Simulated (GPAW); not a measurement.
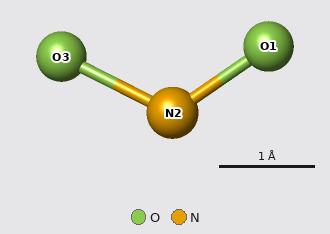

Fig. 1: The input geometry (ball-and-stick view, seen at a tilt; atoms are numbered from 1 in the order of the input). Bond lengths as drawn: N–O 1.25 to 1.37 Å.

**NO2 (charge −1): calculation of the molecule and its ions**

NO2 (nitrite), charge −1, SMILES O=N[O-], computed with vdW-DF/plane waves, RKS, scalar-relativistic datasets (GPAW 26.7.0).

The geometry comes from this level: UFF from SMILES.

## Input (calc.py)
```python
from ase import Atoms
from ase.io import write
from gpaw import GPAW, PW
from rdkit import Chem
from rdkit.Chem import AllChem

rd = Chem.AddHs(Chem.MolFromSmiles("O=N[O-]"))
AllChem.EmbedMolecule(rd, randomSeed=192)
AllChem.UFFOptimizeMolecule(rd)
molecule = Atoms([a.GetSymbol() for a in rd.GetAtoms()], positions=rd.GetConformer().GetPositions())
write("start.xyz", molecule)
molecule.set_cell([14.0, 14.0, 14.0])
molecule.center()

energies = {}
for name, charge, unpaired in [("start", -1, 0), ("oxidised", 0, 1)]:
    molecule.set_initial_magnetic_moments([unpaired / len(molecule)] * len(molecule))
    gpaw_calc = GPAW(mode=PW(340),
                     maxiter=120,
                     occupations={"name": "fermi-dirac", "width": 0.0, "fixmagmom": unpaired > 0},
                     symmetry="off",
                     charge=charge,
                     xc={"name": "vdW-DF", "backend": "libvdwxc"},
                     txt="-")
    molecule.calc = gpaw_calc
    energies[name] = molecule.get_potential_energy()
    print(f'{name:10} {energies[name]:12.5f} eV')

ip = energies["oxidised"] - energies["start"]
print(f"Vertical IP             {ip:.3f} eV")
```

Hardware: 1 thread of Intel Xeon @ 2.70GHz, 189 GiB of memory available, shared host.

Launched with:
```bash
OMP_NUM_THREADS=1 python calc.py
```

## Output
```
__  _  _
 | _ |_)|_||  |
 |__||  | ||/\| - 26.7.0

units:  Angstrom and eV
cores:  1
OpenMP: False

Versions:
  Python: 3.12.14
  ASE:    3.29.0
  Numpy:  2.5.5
  Scipy:  1.18.1
  Libxc:  7.0.0

Input parameters:
  mode=PW(ecut=340.0),
  charge=-1,
  maxiter=120,
  occupations=Occupations(name='fermi-dirac', width=0.0, fixmagmom=False),
  symmetry=Symmetry(point_group=False, time_reversal=False),
  xc=XC(name='vdW-DF', backend='libvdwxc')

Diagonalizing LCAO Hamiltonian
Converting LCAO to pw mode
          .---------------------------------.
         /|                                 |
        / |                                 |
       /  |                                 |
      /   |                                 |
     /    |                                 |
    /     |                                 |
   /      |                                 |
  /       |                                 |
 *        |                                 |
 |        |                                 |
 |        |                                 |
 |        |                                 |
 |        |         O  N O                  |
 |        |                                 |
 |        |                                 |
 |        |                                 |
 |        .---------------------------------.
 |       /                                 /
 |      /                                 /
 |     /                                 /
 |    /                                 /
 |   /                                 /
 |  /                                 /
 | /                                 /
 |/                                 /
 *---------------------------------*

Atoms  # Å, Bohr magnetons
|   | symbol |        x |        y |        z |    initial magnetic moments |
|---|--------|----------|----------|----------|-----------------------------|
| 0 |      O | 5.864700 | 6.666144 | 7.000000 | ( 0.0000,  0.0000,  0.0000) |
| 1 |      N | 6.917724 | 7.333856 | 7.000000 | ( 0.0000,  0.0000,  0.0000) |
| 2 |      O | 8.135300 | 6.696738 | 7.000000 | ( 0.0000,  0.0000,  0.0000) |

Unit cell  # Å
| periodic |         x |         y |         z |   lengths |    angles |
|----------|-----------|-----------|-----------|-----------|-----------|
|       no | 14.000000 |  0.000000 |  0.000000 | 14.000000 | 90.000000 |
|       no |  0.000000 | 14.000000 |  0.000000 | 14.000000 | 90.000000 |
|       no |  0.000000 |  0.000000 | 14.000000 | 14.000000 | 90.000000 |

Number of symmetries: 1
Symmetry operations  # r_c * U_cc + t_c -> r_c
|   | kind |            matrix            |
|---|------|------------------------------|
| 0 |  E   |  1, 0, 0,  0, 1, 0,  0, 0, 1 |

BZ-sampling:
  Number of BZ points: 1
  Number of IBZ points: 1

  Monkhorst-Pack size: [1, 1, 1]
  Monkhorst-Pack shift: [0, 0, 0]

K-points  # in reciprocal-cell coordinates
|   |                                coordinates |     weight |
|---|--------------------------------------------|------------|
| 0 | (  0.00000000,   0.00000000,   0.00000000) | 1.00000000 |

Plane wave coefficients: 19564
Cutoff: 340.0 eV

Spin-components: 1 (collinear spins)
Bands:           12
Projectors:      15
Spin-degeneracy: 2
Datatype:        float64

  Storage: CPU
  Wave functions: 3_756_288 bytes (3_756_288 per core)
  Projectors: 6_886_528 bytes (6_886_528 per core)

Parallelization:
  kpt:    1
  domain: 1
  band:   1

Density:
  Valence electrons: 17.0
  Components: 1
  Grid points: [60 60 60]
  Charge: -1.0  # |e|

Potential:
  Grid points: [60 60 60]

species:
  O:
    name:    Oxygen
    Z:       8.0
    valence: 6
    core:    2
    charge:  0.0  # [|e|]
    file:    O.revPBE.gz
    compensation charges:
      type: gauss
      rc: 0.21  # [Å]
      lmax: 2
    cutoffs:
      filter: 1.17  # [Å]
      core: 0.83  # [Å]
    projectors
    | kind |    occ | energy [eV] | rcut [Å] |
    |------|--------|-------------|----------|
    |   2s |  2.000 |     -23.998 |    0.688 |
    |   2p |  4.000 |      -8.969 |    0.598 |
    |    s |        |       3.214 |    0.688 |
    |    p |        |      18.243 |    0.598 |
    |    d |        |       0.000 |    0.619 |

    Using partial waves for O as LCAO basis

  N:
    name:    Nitrogen
    Z:       7.0
    valence: 5
    core:    2
    charge:  0.0  # [|e|]
    file:    N.revPBE.gz
    compensation charges:
      type: gauss
      rc: 0.18  # [Å]
      lmax: 2
    cutoffs:
      filter: 1.11  # [Å]
      core: 0.96  # [Å]
    projectors
    | kind |    occ | energy [eV] | rcut [Å] |
    |------|--------|-------------|----------|
    |   2s |  2.000 |     -18.619 |    0.603 |
    |   2p |  3.000 |      -7.035 |    0.529 |
    |    s |        |       8.592 |    0.603 |
    |    p |        |      20.177 |    0.529 |
    |    d |        |       0.000 |    0.577 |

    Using partial waves for N as LCAO basis

Reference energy: -5568.094284  # eV

eigensolver:
  PPCG
  Converge bands: occupied
  niter=2

density mixing:
  MSR1-Mixer
  Pratt-step length: 0.05
  Maximum mixing coefficient: 0.75
  Old densities: 10
  SVD Regularization: 0.005
  Good broyden scale: 1.0
  Trust region scale: 1.0
  Backstep threshold: 4.0
  History deletion threshold: 6.0
  Fourier metric: weight=20.0, sigma=0.015

occupation numbers:
  # Zero width

poisson solver:
  ecut: 2720.0  # eV
  # using Gaussian-shaped compensation charge: e^(-alpha r^2)
  alpha: 0.06579484654897395   # bohr^-2
xc functional:
  name: vdW-DF with libvdwxc
  Mode: serial
  Semilocal: GGA_X_PBE_R+LDA_C_PW with 2 nearest neighbor stencil
  Local blocksize: 120 x 120 x 120
  PAW datasets: revPBE

Initialization done in: 9.562 s

convergence criteria:
- Maximum [total energy] change in last 3 cyles: 0.0005 eV / valence electron
- Maximum integral of absolute [dens]ity change: 0.0001 electrons / valence electron
- Maximum integral of absolute [eigenst]ate change: 4e-08 eV^2 / valence electron
maximum number of iterations: 120

SCF iterations
|iter     |     time |      energy | eigst |  dens |
|---------|----------|-------------|-------|-------|
|iter:   1| 00:00:10 |  -30.917616 | +0.43 |       |
|iter:   2| 00:00:15 |  -30.784742 | -0.39 | -0.73 |
|iter:   3| 00:00:19 |  -31.576409 | +0.46 | -0.74 |
|iter:   4| 00:00:23 |  -27.470699 | -0.33 | -0.72 |
|iter:   5| 00:00:28 |  -27.391178 | -0.71 | -1.20 |
|iter:   6| 00:00:33 |  -27.402486 | -1.21 | -1.60 |
|iter:   7| 00:00:37 |  -27.382638 | -1.43 | -1.54 |
|iter:   8| 00:00:42 |  -27.368618 | -2.17 | -1.84 |
|iter:   9| 00:00:47 |  -27.370464 | -2.72 | -2.28 |
|iter:  10| 00:00:52 |  -27.369047c| -3.12 | -2.31 |
|iter:  11| 00:00:56 |  -27.369540c| -3.88 | -2.91 |
|iter:  12| 00:01:00 |  -27.369656c| -4.36 | -3.16 |
|iter:  13| 00:01:05 |  -27.369740c| -4.51 | -3.32 |
|iter:  14| 00:01:09 |  -27.369772c| -4.90 | -3.42 |
|iter:  15| 00:01:14 |  -27.369795c| -5.20 | -3.85 |
|iter:  16| 00:01:18 |  -27.369800c| -5.62 | -4.00 |
|iter:  17| 00:01:22 |  -27.369803c| -5.90 | -4.24c|
|iter:  18| 00:01:28 |  -27.369804c| -6.42 | -4.26c|
|iter:  19| 00:01:32 |  -27.369805c| -6.76 | -4.55c|
|iter:  20| 00:01:37 |  -27.369805c| -7.26 | -4.85c|
|iter:  21| 00:01:42 |  -27.369805c| -7.54c| -4.89c|

Converged in 21 steps
SCF loop duration: 93.092 s (4.433 s/step)
Energy contributions relative to reference atoms: (reference = -5568.094284)

Energy contributions:
  Kinetic:         -21.693159
  Coulomb:          31.110688
  Zero:             -0.125790
  External:          0.000000
  Xc:              -36.661543
  Entropy:           0.000000
  Spinorbit:         0.000000
  ----------------------------
  Free energy:     -27.369805
  Extrapolated:    -27.369805

dipole moment: (-7.166941, -6.735394, -6.999996)  # |e|*Ang

Fermi level: 1.085
Eigenvalues  # (at kpt = [0.000, 0.000, 0.000])
| band index |      eig [eV] | occ [0-2] |
|------------|---------------|-----------|
|          0 |       -23.202 |     2.000 |
|          1 |       -18.576 |     2.000 |
|          2 |        -9.784 |     2.000 |
|          3 |        -5.631 |     2.000 |
|          4 |        -4.952 |     2.000 |
|          5 |        -4.654 |     2.000 |
|          6 |        -0.915 |     2.000 |
|          7 |        -0.219 |     2.000 |
|          8 |         0.808 |     2.000 |
|          9 |         1.361 |     0.000 |
|         10 |         2.110 |     0.000 |
|         11 |         2.124 |     0.000 |

Gap: 0.553 eV
Transition (v -> c):
  (s=0, k=0, n=8, [0.00, 0.00, 0.00]) -> (s=0, k=0, n=9, [0.00, 0.00, 0.00])
No difference between direct/indirect transitions
vacuum-level: 1.720  # V
start         -27.36981 eV
  __  _  _
 | _ |_)|_||  |
 |__||  | ||/\| - 26.7.0

units:  Angstrom and eV
cores:  1
OpenMP: False

Versions:
  Python: 3.12.14
  ASE:    3.29.0
  Numpy:  2.5.5
  Scipy:  1.18.1
  Libxc:  7.0.0

Input parameters:
  mode=PW(ecut=340.0),
  charge=0.0,
  maxiter=120,
  occupations=Occupations(name='fermi-dirac', width=0.0, fixmagmom=True),
  symmetry=Symmetry(point_group=False, time_reversal=False),
  xc=XC(name='vdW-DF', backend='libvdwxc')

Diagonalizing LCAO Hamiltonian

timing:  # [seconds]
  Total: 109.716  # ━━━━━━━━━━━━━━━━━━━━━━━━━━━━━━━━━━━━━━━━━━━━━━━━━━━━━━━━━
  Init:    9.562  # ━━━━━
  SCF:    93.092  # ━━━━━━━━━━━━━━━━━━━━━━━━━━━━━━━━━━━━━━━━━━━━━━━━╸

Max RSS: 1750.430  # MiB
Converting LCAO to pw mode
          .---------------------------------.
         /|                                 |
        / |                                 |
       /  |                                 |
      /   |                                 |
     /    |                                 |
    /     |                                 |
   /      |                                 |
  /       |                                 |
 *        |                                 |
 |        |                                 |
 |        |                                 |
 |        |                                 |
 |        |         O  N O                  |
 |        |                                 |
 |        |                                 |
 |        |                                 |
 |        .---------------------------------.
 |       /                                 /
 |      /                                 /
 |     /                                 /
 |    /                                 /
 |   /                                 /
 |  /                                 /
 | /                                 /
 |/                                 /
 *---------------------------------*

Atoms  # Å, Bohr magnetons
|   | symbol |        x |        y |        z |    initial magnetic moments |
|---|--------|----------|----------|----------|-----------------------------|
| 0 |      O | 5.864700 | 6.666144 | 7.000000 | ( 0.0000,  0.0000,  0.3333) |
| 1 |      N | 6.917724 | 7.333856 | 7.000000 | ( 0.0000,  0.0000,  0.3333) |
| 2 |      O | 8.135300 | 6.696738 | 7.000000 | ( 0.0000,  0.0000,  0.3333) |

Unit cell  # Å
| periodic |         x |         y |         z |   lengths |    angles |
|----------|-----------|-----------|-----------|-----------|-----------|
|       no | 14.000000 |  0.000000 |  0.000000 | 14.000000 | 90.000000 |
|       no |  0.000000 | 14.000000 |  0.000000 | 14.000000 | 90.000000 |
|       no |  0.000000 |  0.000000 | 14.000000 | 14.000000 | 90.000000 |

Number of symmetries: 1
Symmetry operations  # r_c * U_cc + t_c -> r_c
|   | kind |            matrix            |
|---|------|------------------------------|
| 0 |  E   |  1, 0, 0,  0, 1, 0,  0, 0, 1 |

BZ-sampling:
  Number of BZ points: 1
  Number of IBZ points: 1

  Monkhorst-Pack size: [1, 1, 1]
  Monkhorst-Pack shift: [0, 0, 0]

K-points  # in reciprocal-cell coordinates
|   |                                coordinates |     weight |
|---|--------------------------------------------|------------|
| 0 | (  0.00000000,   0.00000000,   0.00000000) | 1.00000000 |

Plane wave coefficients: 19564
Cutoff: 340.0 eV

Spin-components: 2 (collinear spins)
Bands:           12
Projectors:      15
Spin-degeneracy: 1
Datatype:        float64

  Storage: CPU
  Wave functions: 7_512_576 bytes (7_512_576 per core)
  Projectors: 6_886_528 bytes (6_886_528 per core)

Parallelization:
  kpt:    1
  domain: 1
  band:   1

Density:
  Valence electrons: 17.0
  Components: 2
  Grid points: [60 60 60]
  Charge: 0.0  # |e|

Potential:
  Grid points: [60 60 60]

species:
  O:
    name:    Oxygen
    Z:       8.0
    valence: 6
    core:    2
    charge:  0.0  # [|e|]
    file:    O.revPBE.gz
    compensation charges:
      type: gauss
      rc: 0.21  # [Å]
      lmax: 2
    cutoffs:
      filter: 1.17  # [Å]
      core: 0.83  # [Å]
    projectors
    | kind |    occ | energy [eV] | rcut [Å] |
    |------|--------|-------------|----------|
    |   2s |  2.000 |     -23.998 |    0.688 |
    |   2p |  4.000 |      -8.969 |    0.598 |
    |    s |        |       3.214 |    0.688 |
    |    p |        |      18.243 |    0.598 |
    |    d |        |       0.000 |    0.619 |

    Using partial waves for O as LCAO basis

  N:
    name:    Nitrogen
    Z:       7.0
    valence: 5
    core:    2
    charge:  0.0  # [|e|]
    file:    N.revPBE.gz
    compensation charges:
      type: gauss
      rc: 0.18  # [Å]
      lmax: 2
    cutoffs:
      filter: 1.11  # [Å]
      core: 0.96  # [Å]
    projectors
    | kind |    occ | energy [eV] | rcut [Å] |
    |------|--------|-------------|----------|
    |   2s |  2.000 |     -18.619 |    0.603 |
    |   2p |  3.000 |      -7.035 |    0.529 |
    |    s |        |       8.592 |    0.603 |
    |    p |        |      20.177 |    0.529 |
    |    d |        |       0.000 |    0.577 |

    Using partial waves for N as LCAO basis

Reference energy: -5568.094284  # eV

eigensolver:
  PPCG
  Converge bands: occupied
  niter=2

density mixing:
  MSR1-Mixer
  Pratt-step length: 0.05
  Maximum mixing coefficient: 0.75
  Old densities: 10
  SVD Regularization: 0.005
  Good broyden scale: 1.0
  Trust region scale: 1.0
  Backstep threshold: 4.0
  History deletion threshold: 6.0
  Fourier metric: weight=20.0, sigma=0.015

occupation numbers:
  Fixed magnetic moment: 1.000
  # Zero width

poisson solver:
  ecut: 2720.0  # eV

xc functional:
  name: vdW-DF with libvdwxc
  Mode: serial
  Semilocal: GGA_X_PBE_R+LDA_C_PW with 2 nearest neighbor stencil
  Local blocksize: 120 x 120 x 120
  PAW datasets: revPBE

Initialization done in: 7.114 s

convergence criteria:
- Maximum [total energy] change in last 3 cyles: 0.0005 eV / valence electron
- Maximum integral of absolute [dens]ity change: 0.0001 electrons / valence electron
- Maximum integral of absolute [eigenst]ate change: 4e-08 eV^2 / valence electron
maximum number of iterations: 120

SCF iterations
|iter     |     time |      energy | eigst |  dens |  magmom |
|---------|----------|-------------|-------|-------|---------|
|iter:   1| 00:01:51 |  -25.000311 | +0.13 |       |  +0.9997|
|iter:   2| 00:01:57 |  -24.805298 | -1.44 | -0.79 |  +0.9997|
|iter:   3| 00:02:04 |  -24.566325 | -1.12 | -0.83 |  +0.9998|
|iter:   4| 00:02:10 |  -24.742058 | -1.36 | -1.12 |  +0.9999|
|iter:   5| 00:02:16 |  -24.547729 | -1.56 | -1.08 |  +1.0000|
|iter:   6| 00:02:23 |  -24.547774 | -2.32 | -1.59 |  +1.0000|
|iter:   7| 00:02:29 |  -24.549515c| -3.54 | -2.05 |  +1.0000|
|iter:   8| 00:02:36 |  -24.549924c| -4.05 | -2.45 |  +1.0000|
|iter:   9| 00:02:43 |  -24.550002c| -4.67 | -2.82 |  +1.0000|
|iter:  10| 00:02:50 |  -24.550008c| -5.31 | -3.18 |  +1.0000|
|iter:  11| 00:02:57 |  -24.550010c| -6.22 | -3.68 |  +1.0000|
|iter:  12| 00:03:05 |  -24.550010c| -7.23 | -4.21c|  +1.0000|
|iter:  13| 00:03:12 |  -24.550010c| -7.74c| -4.65c|  +1.0000|

Converged in 13 steps
SCF loop duration: 82.088 s (6.314 s/step)
Energy contributions relative to reference atoms: (reference = -5568.094284)

Energy contributions:
  Kinetic:         -30.023816
  Coulomb:          33.629751
  Zero:             -0.110602
  External:          0.000000
  Xc:              -28.045344
  Entropy:           0.000000
  Spinorbit:         0.000000
  ----------------------------
  Free energy:     -24.550010
  Extrapolated:    -24.550010

dipole moment: (-0.091524, 0.068131, 0.000004)  # |e|*Ang

Total magnetic moment: (0.000000, 0.000000, 1.000000)

Local magnetic moments
|        x |        y |        z |
|----------|----------|----------|
| 0.000000 | 0.000000 | 0.166111 |  # O    0
| 0.000000 | 0.000000 | 0.104839 |  # N    1
| 0.000000 | 0.000000 | 0.272942 |  # O    2

Fermi levels: -5.575, -7.292
Eigenvalues  # (at kpt = [0.000, 0.000, 0.000])
| band index |      eig [eV] | occ [0-1] |      eig [eV] | occ [0-1] |
|------------|---------------|-----------|---------------|-----------|
|          0 |       -31.675 |     1.000 |       -31.306 |     1.000 |
|          1 |       -27.314 |     1.000 |       -26.666 |     1.000 |
|          2 |       -18.195 |     1.000 |       -17.608 |     1.000 |
|          3 |       -14.027 |     1.000 |       -13.505 |     1.000 |
|          4 |       -13.085 |     1.000 |       -12.804 |     1.000 |
|          5 |       -12.990 |     1.000 |       -12.439 |     1.000 |
|          6 |        -8.995 |     1.000 |        -8.735 |     1.000 |
|          7 |        -8.653 |     1.000 |        -7.936 |     1.000 |
|          8 |        -7.988 |     1.000 |        -6.648 |     0.000 |
|          9 |        -4.501 |     0.000 |        -4.200 |     0.000 |
|         10 |        -0.679 |     0.000 |        -0.625 |     0.000 |
|         11 |         0.089 |     0.000 |         0.139 |     0.000 |

Gap: 2.147 eV
Transition (v -> c):
  (s=1, k=0, n=8, [0.00, 0.00, 0.00]) -> (s=0, k=0, n=9, [0.00, 0.00, 0.00])
No difference between direct/indirect transitions
vacuum-level: 0.103  # V
oxidised      -24.55001 eV
Vertical IP             2.820 eV
```

## Key numbers

```tsv
quantity	value
outcome	converged
ionisation energy	2.82 eV
wall time	3.2 min
peak memory	1.7 GiB
```
